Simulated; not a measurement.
SnH2Cl2O: molecular dynamics (part 1 of 5)

The run: molecular dynamics of SnH2Cl2O. Method and program: RHF/def2-SVP.

It belongs to a series of runs on one base structure; here: dynamics from the highest image of the converged band.

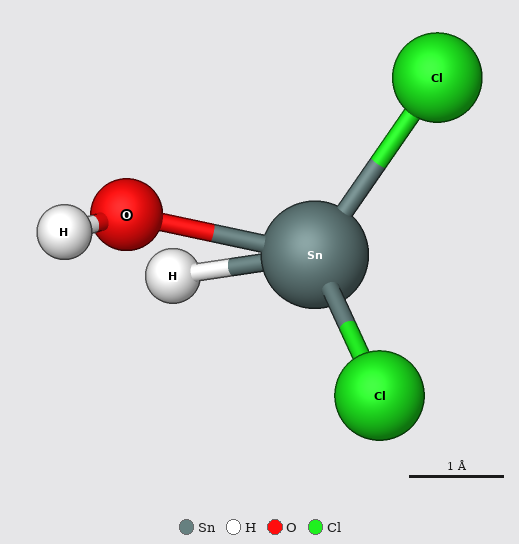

The input geometry (ball-and-stick view, seen at a tilt). Sticks mark near contacts.

### Input
```yaml
crystal:
  periodic: [false, false, false]
  atoms:
    - { symbol: Sn, position_ang: [-0.231317, 0.024342, 0.408921] }
    - { symbol: H, position_ang: [0.955371, -0.094593, 1.734991] }
    - { symbol: O, position_ang: [1.842653, -0.115388, 0.54738] }
    - { symbol: H, position_ang: [2.536045, -0.679713, 0.220364] }
    - { symbol: Cl, position_ang: [-0.828106, 1.783774, -1.023034] }
    - { symbol: Cl, position_ang: [-1.004844, -1.870522, -0.748422] }
basis:
  gaussian: { orbitals: def2-SVP }
hamiltonian:
  xc: hf
md:
  timestep: 0.5
  n_steps: 200
  ensemble: nve
  temperature: 100.0
  initial_velocities: maxwell_boltzmann
  seed: 7761
```

Launch command:
```bash
dft run input.yaml --threads 1 --pin off --max-ram 2048MiB --backend cpu --events-out ev --progress --plain --runs-dir out
```

### The program's output
```
Engine: dft, aarch64-unknown-linux-gnu
Functional definition: HF
  exchange = exact_x
  correlation = 0
958 factors; integrals over basis functions are off by at most 3.3e-4 eV
mean field evaluation 1: about -32868.6969 eV, gradient 3.7e1 eV
mean field evaluation 2: about -32868.7029 eV, gradient 3.7e1 eV
mean field evaluation 4: about -32871.8260 eV, gradient 3.1e0 eV
mean field evaluation 8: about -32871.8638 eV, gradient 1.7e-3 eV
mean field -32871.86376981 eV, -1208.0187121908 hartree, gradient 1.1e-5 eV, S^2 0.000000; 0 other end points of the search recorded, 0 dependent functions left out
the calculation of the forces begins
reference -32871.86376981 eV, -1208.0187121908 hartree; 33, 33 occupied and 53, 53 virtual orbitals, 958 factors
md step     0: t =     0.00 fs  T =   100.0 K  F+E_penalty+E_count = -32871.86376981 eV  E_kin = 0.051704 eV  conserved = -32871.81206581 eV  (31 SCF iters)
these checks for a lower state are left out or cut short: starts, cluster_reference, orbital_swaps, neighbouring_geometries, increment
958 factors; integrals over basis functions are off by at most 3.3e-4 eV
mean field evaluation 16: about -32871.8629 eV, gradient 3.4e-4 eV
mean field -32871.86287392 eV, -1208.0186792675 hartree, gradient 1.7e-5 eV, S^2 0.000000; 0 other end points of the search recorded, 0 dependent functions left out
the calculation of the forces begins
reference -32871.86287392 eV, -1208.0186792675 hartree; 33, 33 occupied and 53, 53 virtual orbitals, 958 factors
md step     1: t =     0.50 fs  T =    98.3 K  F+E_penalty+E_count = -32871.86287392 eV  E_kin = 0.050840 eV  conserved = -32871.81203409 eV  (31 SCF iters)
[... from here on the SCF iterations and repeated set-up lines of each step are left out, up to the last step ...]
md step     2: t =     1.00 fs  T =    94.7 K  F+E_penalty+E_count = -32871.86092182 eV  E_kin = 0.048963 eV  conserved = -32871.81195841 eV  (31 SCF iters)
md step     3: t =     1.50 fs  T =    91.3 K  F+E_penalty+E_count = -32871.85908994 eV  E_kin = 0.047213 eV  conserved = -32871.81187740 eV  (31 SCF iters)
md step     4: t =     2.00 fs  T =    90.6 K  F+E_penalty+E_count = -32871.85864794 eV  E_kin = 0.046822 eV  conserved = -32871.81182609 eV  (31 SCF iters)
md step     5: t =     2.50 fs  T =    94.0 K  F+E_penalty+E_count = -32871.86040858 eV  E_kin = 0.048587 eV  conserved = -32871.81182138 eV  (31 SCF iters)
md step     6: t =     3.00 fs  T =   101.7 K  F+E_penalty+E_count = -32871.86446086 eV  E_kin = 0.052605 eV  conserved = -32871.81185567 eV  (31 SCF iters)
md step     7: t =     3.50 fs  T =   112.9 K  F+E_penalty+E_count = -32871.87028938 eV  E_kin = 0.058390 eV  conserved = -32871.81189963 eV  (30 SCF iters)
md step     8: t =     4.00 fs  T =   126.4 K  F+E_penalty+E_count = -32871.87724206 eV  E_kin = 0.065330 eV  conserved = -32871.81191221 eV  (31 SCF iters)
md step     9: t =     4.50 fs  T =   141.8 K  F+E_penalty+E_count = -32871.88517283 eV  E_kin = 0.073313 eV  conserved = -32871.81185986 eV  (31 SCF iters)
md step    10: t =     5.00 fs  T =   161.0 K  F+E_penalty+E_count = -32871.89495605 eV  E_kin = 0.083219 eV  conserved = -32871.81173751 eV  (31 SCF iters)
md step    11: t =     5.50 fs  T =   187.6 K  F+E_penalty+E_count = -32871.90855080 eV  E_kin = 0.096972 eV  conserved = -32871.81157883 eV  (30 SCF iters)
md step    12: t =     6.00 fs  T =   226.4 K  F+E_penalty+E_count = -32871.92848678 eV  E_kin = 0.117048 eV  conserved = -32871.81143867 eV  (29 SCF iters)
md step    13: t =     6.50 fs  T =   281.8 K  F+E_penalty+E_count = -32871.95703816 eV  E_kin = 0.145681 eV  conserved = -32871.81135685 eV  (29 SCF iters)
md step    14: t =     7.00 fs  T =   356.5 K  F+E_penalty+E_count = -32871.99563696 eV  E_kin = 0.184308 eV  conserved = -32871.81132936 eV  (30 SCF iters)
md step    15: t =     7.50 fs  T =   451.9 K  F+E_penalty+E_count = -32872.04494261 eV  E_kin = 0.233627 eV  conserved = -32871.81131588 eV  (30 SCF iters)
md step    16: t =     8.00 fs  T =   569.0 K  F+E_penalty+E_count = -32872.10545990 eV  E_kin = 0.294184 eV  conserved = -32871.81127609 eV  (30 SCF iters)
md step    17: t =     8.50 fs  T =   709.7 K  F+E_penalty+E_count = -32872.17816666 eV  E_kin = 0.366964 eV  conserved = -32871.81120266 eV  (29 SCF iters)
md step    18: t =     9.00 fs  T =   877.1 K  F+E_penalty+E_count = -32872.26464674 eV  E_kin = 0.453519 eV  conserved = -32871.81112731 eV  (28 SCF iters)
md step    19: t =     9.50 fs  T =  1074.4 K  F+E_penalty+E_count = -32872.36661647 eV  E_kin = 0.555514 eV  conserved = -32871.81110235 eV  (28 SCF iters)
md step    20: t =    10.00 fs  T =  1303.4 K  F+E_penalty+E_count = -32872.48510973 eV  E_kin = 0.673936 eV  conserved = -32871.81117415 eV  (30 SCF iters)
md step    21: t =    10.50 fs  T =  1563.4 K  F+E_penalty+E_count = -32872.61972461 eV  E_kin = 0.808361 eV  conserved = -32871.81136405 eV  (28 SCF iters)
md step    22: t =    11.00 fs  T =  1850.1 K  F+E_penalty+E_count = -32872.76825050 eV  E_kin = 0.956591 eV  conserved = -32871.81165947 eV  (28 SCF iters)
md step    23: t =    11.50 fs  T =  2156.1 K  F+E_penalty+E_count = -32872.92682407 eV  E_kin = 1.114806 eV  conserved = -32871.81201804 eV  (39 SCF iters)
md step    24: t =    12.00 fs  T =  2472.1 K  F+E_penalty+E_count = -32873.09056456 eV  E_kin = 1.278181 eV  conserved = -32871.81238326 eV  (39 SCF iters)
md step    25: t =    12.50 fs  T =  2788.5 K  F+E_penalty+E_count = -32873.25444987 eV  E_kin = 1.441742 eV  conserved = -32871.81270814 eV  (39 SCF iters)
md step    26: t =    13.00 fs  T =  3096.6 K  F+E_penalty+E_count = -32873.41405285 eV  E_kin = 1.601073 eV  conserved = -32871.81297987 eV  (39 SCF iters)
md step    27: t =    13.50 fs  T =  3389.6 K  F+E_penalty+E_count = -32873.56576072 eV  E_kin = 1.752534 eV  conserved = -32871.81322679 eV  (28 SCF iters)
md step    28: t =    14.00 fs  T =  3661.0 K  F+E_penalty+E_count = -32873.70638113 eV  E_kin = 1.892889 eV  conserved = -32871.81349220 eV  (28 SCF iters)
md step    29: t =    14.50 fs  T =  3904.4 K  F+E_penalty+E_count = -32873.83251523 eV  E_kin = 2.018725 eV  conserved = -32871.81379025 eV  (28 SCF iters)
md step    30: t =    15.00 fs  T =  4112.4 K  F+E_penalty+E_count = -32873.94035151 eV  E_kin = 2.126272 eV  conserved = -32871.81407992 eV  (28 SCF iters)
md step    31: t =    15.50 fs  T =  4278.1 K  F+E_penalty+E_count = -32874.02625665 eV  E_kin = 2.211971 eV  conserved = -32871.81428598 eV  (28 SCF iters)
md step    32: t =    16.00 fs  T =  4397.2 K  F+E_penalty+E_count = -32874.08786553 eV  E_kin = 2.273516 eV  conserved = -32871.81434907 eV  (38 SCF iters)
md step    33: t =    16.50 fs  T =  4469.1 K  F+E_penalty+E_count = -32874.12494815 eV  E_kin = 2.310688 eV  conserved = -32871.81426040 eV  (38 SCF iters)
md step    34: t =    17.00 fs  T =  4497.6 K  F+E_penalty+E_count = -32874.13952301 eV  E_kin = 2.325461 eV  conserved = -32871.81406168 eV  (38 SCF iters)
md step    35: t =    17.50 fs  T =  4489.8 K  F+E_penalty+E_count = -32874.13520478 eV  E_kin = 2.321388 eV  conserved = -32871.81381650 eV  (30 SCF iters)
md step    36: t =    18.00 fs  T =  4453.4 K  F+E_penalty+E_count = -32874.11618548 eV  E_kin = 2.302597 eV  conserved = -32871.81358866 eV  (30 SCF iters)
md step    37: t =    18.50 fs  T =  4395.9 K  F+E_penalty+E_count = -32874.08627810 eV  E_kin = 2.272864 eV  conserved = -32871.81341421 eV  (30 SCF iters)
md step    38: t =    19.00 fs  T =  4322.8 K  F+E_penalty+E_count = -32874.04836162 eV  E_kin = 2.235066 eV  conserved = -32871.81329554 eV  (30 SCF iters)
md step    39: t =    19.50 fs  T =  4237.8 K  F+E_penalty+E_count = -32874.00434192 eV  E_kin = 2.191131 eV  conserved = -32871.81321100 eV  (38 SCF iters)
md step    40: t =    20.00 fs  T =  4143.6 K  F+E_penalty+E_count = -32873.95554719 eV  E_kin = 2.142428 eV  conserved = -32871.81311928 eV  (30 SCF iters)
md step    41: t =    20.50 fs  T =  4043.0 K  F+E_penalty+E_count = -32873.90336166 eV  E_kin = 2.090372 eV  conserved = -32871.81298956 eV  (29 SCF iters)
md step    42: t =    21.00 fs  T =  3939.5 K  F+E_penalty+E_count = -32873.84971015 eV  E_kin = 2.036887 eV  conserved = -32871.81282336 eV  (30 SCF iters)
md step    43: t =    21.50 fs  T =  3838.0 K  F+E_penalty+E_count = -32873.79704767 eV  E_kin = 1.984386 eV  conserved = -32871.81266129 eV  (29 SCF iters)
md step    44: t =    22.00 fs  T =  3742.8 K  F+E_penalty+E_count = -32873.74775781 eV  E_kin = 1.935197 eV  conserved = -32871.81256127 eV  (31 SCF iters)
md step    45: t =    22.50 fs  T =  3656.9 K  F+E_penalty+E_count = -32873.70330202 eV  E_kin = 1.890746 eV  conserved = -32871.81255644 eV  (30 SCF iters)
md step    46: t =    23.00 fs  T =  3580.2 K  F+E_penalty+E_count = -32873.66373403 eV  E_kin = 1.851105 eV  conserved = -32871.81262880 eV  (29 SCF iters)
md step    47: t =    23.50 fs  T =  3510.8 K  F+E_penalty+E_count = -32873.62796263 eV  E_kin = 1.815239 eV  conserved = -32871.81272400 eV  (32 SCF iters)
md step    48: t =    24.00 fs  T =  3446.1 K  F+E_penalty+E_count = -32873.59455633 eV  E_kin = 1.781765 eV  conserved = -32871.81279123 eV  (31 SCF iters)
md step    49: t =    24.50 fs  T =  3384.0 K  F+E_penalty+E_count = -32873.56249570 eV  E_kin = 1.749680 eV  conserved = -32871.81281619 eV  (31 SCF iters)
md step    50: t =    25.00 fs  T =  3323.9 K  F+E_penalty+E_count = -32873.53139004 eV  E_kin = 1.718567 eV  conserved = -32871.81282318 eV  (31 SCF iters)
md step    51: t =    25.50 fs  T =  3265.2 K  F+E_penalty+E_count = -32873.50110518 eV  E_kin = 1.688249 eV  conserved = -32871.81285569 eV  (31 SCF iters)
md step    52: t =    26.00 fs  T =  3207.0 K  F+E_penalty+E_count = -32873.47108589 eV  E_kin = 1.658133 eV  conserved = -32871.81295317 eV  (32 SCF iters)
md step    53: t =    26.50 fs  T =  3146.0 K  F+E_penalty+E_count = -32873.43973750 eV  E_kin = 1.626603 eV  conserved = -32871.81313442 eV  (32 SCF iters)
md step    54: t =    27.00 fs  T =  3076.6 K  F+E_penalty+E_count = -32873.40413650 eV  E_kin = 1.590747 eV  conserved = -32871.81338954 eV  (32 SCF iters)
md step    55: t =    27.50 fs  T =  2991.1 K  F+E_penalty+E_count = -32873.36019984 eV  E_kin = 1.546519 eV  conserved = -32871.81368042 eV  (39 SCF iters)
md step    56: t =    28.00 fs  T =  2880.5 K  F+E_penalty+E_count = -32873.30330234 eV  E_kin = 1.489354 eV  conserved = -32871.81394838 eV  (38 SCF iters)
md step    57: t =    28.50 fs  T =  2736.9 K  F+E_penalty+E_count = -32873.22920015 eV  E_kin = 1.415067 eV  conserved = -32871.81413276 eV  (38 SCF iters)
md step    58: t =    29.00 fs  T =  2554.5 K  F+E_penalty+E_count = -32873.13498276 eV  E_kin = 1.320791 eV  conserved = -32871.81419172 eV  (38 SCF iters)
md step    59: t =    29.50 fs  T =  2331.8 K  F+E_penalty+E_count = -32873.01973965 eV  E_kin = 1.205630 eV  conserved = -32871.81410958 eV  (39 SCF iters)
md step    60: t =    30.00 fs  T =  2071.2 K  F+E_penalty+E_count = -32872.88480194 eV  E_kin = 1.070914 eV  conserved = -32871.81388838 eV  (38 SCF iters)
md step    61: t =    30.50 fs  T =  1779.7 K  F+E_penalty+E_count = -32872.73372077 eV  E_kin = 0.920197 eV  conserved = -32871.81352338 eV  (39 SCF iters)
md step    62: t =    31.00 fs  T =  1468.6 K  F+E_penalty+E_count = -32872.57233052 eV  E_kin = 0.759334 eV  conserved = -32871.81299688 eV  (38 SCF iters)
md step    63: t =    31.50 fs  T =  1154.0 K  F+E_penalty+E_count = -32872.40897346 eV  E_kin = 0.596663 eV  conserved = -32871.81231057 eV  (38 SCF iters)
md step    64: t =    32.00 fs  T =   856.6 K  F+E_penalty+E_count = -32872.25440712 eV  E_kin = 0.442873 eV  conserved = -32871.81153447 eV  (29 SCF iters)
md step    65: t =    32.50 fs  T =   599.3 K  F+E_penalty+E_count = -32872.12069614 eV  E_kin = 0.309874 eV  conserved = -32871.81082229 eV  (29 SCF iters)
md step    66: t =    33.00 fs  T =   403.3 K  F+E_penalty+E_count = -32872.01889995 eV  E_kin = 0.208547 eV  conserved = -32871.81035334 eV  (28 SCF iters)
md step    67: t =    33.50 fs  T =   282.5 K  F+E_penalty+E_count = -32871.95633534 eV  E_kin = 0.146085 eV  conserved = -32871.81024991 eV  (28 SCF iters)
md step    68: t =    34.00 fs  T =   240.1 K  F+E_penalty+E_count = -32871.93467743 eV  E_kin = 0.124162 eV  conserved = -32871.81051564 eV  (29 SCF iters)
md step    69: t =    34.50 fs  T =   268.4 K  F+E_penalty+E_count = -32871.94981806 eV  E_kin = 0.138777 eV  conserved = -32871.81104129 eV  (28 SCF iters)
md step    70: t =    35.00 fs  T =   351.6 K  F+E_penalty+E_count = -32871.99344802 eV  E_kin = 0.181785 eV  conserved = -32871.81166346 eV  (28 SCF iters)
md step    71: t =    35.50 fs  T =   470.6 K  F+E_penalty+E_count = -32872.05554510 eV  E_kin = 0.243318 eV  conserved = -32871.81222696 eV  (28 SCF iters)
md step    72: t =    36.00 fs  T =   607.7 K  F+E_penalty+E_count = -32872.12680746 eV  E_kin = 0.314181 eV  conserved = -32871.81262685 eV  (38 SCF iters)
md step    73: t =    36.50 fs  T =   749.6 K  F+E_penalty+E_count = -32872.20038206 eV  E_kin = 0.387562 eV  conserved = -32871.81282041 eV  (39 SCF iters)
md step    74: t =    37.00 fs  T =   889.3 K  F+E_penalty+E_count = -32872.27263850 eV  E_kin = 0.459814 eV  conserved = -32871.81282421 eV  (38 SCF iters)
md step    75: t =    37.50 fs  T =  1025.6 K  F+E_penalty+E_count = -32872.34297121 eV  E_kin = 0.530264 eV  conserved = -32871.81270721 eV  (30 SCF iters)
md step    76: t =    38.00 fs  T =  1160.9 K  F+E_penalty+E_count = -32872.41277125 eV  E_kin = 0.600208 eV  conserved = -32871.81256354 eV  (30 SCF iters)
md step    77: t =    38.50 fs  T =  1298.8 K  F+E_penalty+E_count = -32872.48399126 eV  E_kin = 0.671520 eV  conserved = -32871.81247076 eV  (28 SCF iters)
md step    78: t =    39.00 fs  T =  1441.9 K  F+E_penalty+E_count = -32872.55795833 eV  E_kin = 0.745506 eV  conserved = -32871.81245212 eV  (30 SCF iters)
md step    79: t =    39.50 fs  T =  1590.8 K  F+E_penalty+E_count = -32872.63499440 eV  E_kin = 0.822520 eV  conserved = -32871.81247469 eV  (32 SCF iters)
md step    80: t =    40.00 fs  T =  1745.3 K  F+E_penalty+E_count = -32872.71487159 eV  E_kin = 0.902387 eV  conserved = -32871.81248478 eV  (32 SCF iters)
md step    81: t =    40.50 fs  T =  1905.3 K  F+E_penalty+E_count = -32872.79758410 eV  E_kin = 0.985133 eV  conserved = -32871.81245159 eV  (31 SCF iters)
md step    82: t =    41.00 fs  T =  2072.2 K  F+E_penalty+E_count = -32872.88380732 eV  E_kin = 1.071425 eV  conserved = -32871.81238236 eV  (32 SCF iters)
md step    83: t =    41.50 fs  T =  2248.3 K  F+E_penalty+E_count = -32872.97477513 eV  E_kin = 1.162462 eV  conserved = -32871.81231357 eV  (32 SCF iters)
md step    84: t =    42.00 fs  T =  2435.8 K  F+E_penalty+E_count = -32873.07171179 eV  E_kin = 1.259425 eV  conserved = -32871.81228699 eV  (33 SCF iters)
md step    85: t =    42.50 fs  T =  2635.8 K  F+E_penalty+E_count = -32873.17516954 eV  E_kin = 1.362839 eV  conserved = -32871.81233010 eV  (33 SCF iters)
md step    86: t =    43.00 fs  T =  2847.3 K  F+E_penalty+E_count = -32873.28458759 eV  E_kin = 1.472142 eV  conserved = -32871.81244517 eV  (32 SCF iters)
md step    87: t =    43.50 fs  T =  3066.8 K  F+E_penalty+E_count = -32873.39825407 eV  E_kin = 1.585647 eV  conserved = -32871.81260739 eV  (37 SCF iters)
md step    88: t =    44.00 fs  T =  3289.7 K  F+E_penalty+E_count = -32873.51369784 eV  E_kin = 1.700925 eV  conserved = -32871.81277322 eV  (33 SCF iters)
md step    89: t =    44.50 fs  T =  3511.3 K  F+E_penalty+E_count = -32873.62837366 eV  E_kin = 1.815475 eV  conserved = -32871.81289847 eV  (33 SCF iters)
md step    90: t =    45.00 fs  T =  3727.7 K  F+E_penalty+E_count = -32873.74034133 eV  E_kin = 1.927378 eV  conserved = -32871.81296354 eV  (33 SCF iters)
md step    91: t =    45.50 fs  T =  3936.9 K  F+E_penalty+E_count = -32873.84855035 eV  E_kin = 2.035559 eV  conserved = -32871.81299101 eV  (33 SCF iters)
md step    92: t =    46.00 fs  T =  4137.9 K  F+E_penalty+E_count = -32873.95247947 eV  E_kin = 2.139443 eV  conserved = -32871.81303696 eV  (32 SCF iters)
md step    93: t =    46.50 fs  T =  4328.8 K  F+E_penalty+E_count = -32874.05128972 eV  E_kin = 2.238140 eV  conserved = -32871.81314956 eV  (33 SCF iters)
md step    94: t =    47.00 fs  T =  4506.0 K  F+E_penalty+E_count = -32874.14309434 eV  E_kin = 2.329765 eV  conserved = -32871.81332979 eV  (33 SCF iters)
md step    95: t =    47.50 fs  T =  4663.9 K  F+E_penalty+E_count = -32874.22494543 eV  E_kin = 2.411419 eV  conserved = -32871.81352618 eV  (33 SCF iters)
md step    96: t =    48.00 fs  T =  4796.4 K  F+E_penalty+E_count = -32874.29360835 eV  E_kin = 2.479936 eV  conserved = -32871.81367195 eV  (33 SCF iters)
md step    97: t =    48.50 fs  T =  4898.8 K  F+E_penalty+E_count = -32874.34658024 eV  E_kin = 2.532850 eV  conserved = -32871.81372990 eV  (33 SCF iters)
md step    98: t =    49.00 fs  T =  4968.6 K  F+E_penalty+E_count = -32874.38268516 eV  E_kin = 2.568976 eV  conserved = -32871.81370931 eV  (32 SCF iters)
md step    99: t =    49.50 fs  T =  5006.0 K  F+E_penalty+E_count = -32874.40196736 eV  E_kin = 2.588314 eV  conserved = -32871.81365295 eV  (33 SCF iters)
md step   100: t =    50.00 fs  T =  5012.1 K  F+E_penalty+E_count = -32874.40507060 eV  E_kin = 2.591458 eV  conserved = -32871.81361223 eV  (33 SCF iters)
md step   101: t =    50.50 fs  T =  4987.8 K  F+E_penalty+E_count = -32874.39249839 eV  E_kin = 2.578883 eV  conserved = -32871.81361529 eV  (33 SCF iters)
md step   102: t =    51.00 fs  T =  4932.9 K  F+E_penalty+E_count = -32874.36414805 eV  E_kin = 2.550484 eV  conserved = -32871.81366442 eV  (29 SCF iters)
md step   103: t =    51.50 fs  T =  4846.0 K  F+E_penalty+E_count = -32874.31928569 eV  E_kin = 2.505557 eV  conserved = -32871.81372851 eV  (30 SCF iters)
md step   104: t =    52.00 fs  T =  4725.5 K  F+E_penalty+E_count = -32874.25701014 eV  E_kin = 2.443248 eV  conserved = -32871.81376238 eV  (38 SCF iters)
md step   105: t =    52.50 fs  T =  4570.8 K  F+E_penalty+E_count = -32874.17699207 eV  E_kin = 2.363278 eV  conserved = -32871.81371362 eV  (38 SCF iters)
md step   106: t =    53.00 fs  T =  4383.8 K  F+E_penalty+E_count = -32874.08018718 eV  E_kin = 2.266620 eV  conserved = -32871.81356759 eV  (38 SCF iters)
md step   107: t =    53.50 fs  T =  4169.3 K  F+E_penalty+E_count = -32873.96903537 eV  E_kin = 2.155679 eV  conserved = -32871.81335599 eV  (38 SCF iters)
md step   108: t =    54.00 fs  T =  3933.5 K  F+E_penalty+E_count = -32873.84694191 eV  E_kin = 2.033797 eV  conserved = -32871.81314445 eV  (38 SCF iters)
md step   109: t =    54.50 fs  T =  3683.0 K  F+E_penalty+E_count = -32873.71726185 eV  E_kin = 1.904274 eV  conserved = -32871.81298827 eV  (60 SCF iters)
md step   110: t =    55.00 fs  T =  3422.5 K  F+E_penalty+E_count = -32873.58245722 eV  E_kin = 1.769566 eV  conserved = -32871.81289158 eV  (38 SCF iters)
md step   111: t =    55.50 fs  T =  3154.9 K  F+E_penalty+E_count = -32873.44402479 eV  E_kin = 1.631216 eV  conserved = -32871.81280882 eV  (38 SCF iters)
md step   112: t =    56.00 fs  T =  2882.7 K  F+E_penalty+E_count = -32873.30317897 eV  E_kin = 1.490494 eV  conserved = -32871.81268468 eV  (38 SCF iters)
md step   113: t =    56.50 fs  T =  2609.5 K  F+E_penalty+E_count = -32873.16169226 eV  E_kin = 1.349196 eV  conserved = -32871.81249664 eV  (38 SCF iters)
md step   114: t =    57.00 fs  T =  2340.2 K  F+E_penalty+E_count = -32873.02225929 eV  E_kin = 1.209993 eV  conserved = -32871.81226584 eV  (39 SCF iters)
```

Timing: the run behind this (6 atoms in its input) took 5.4 min on one thread of Arm Neoverse V2, with a peak memory of 0.18 GiB. The host was shared, and the program was a development build.
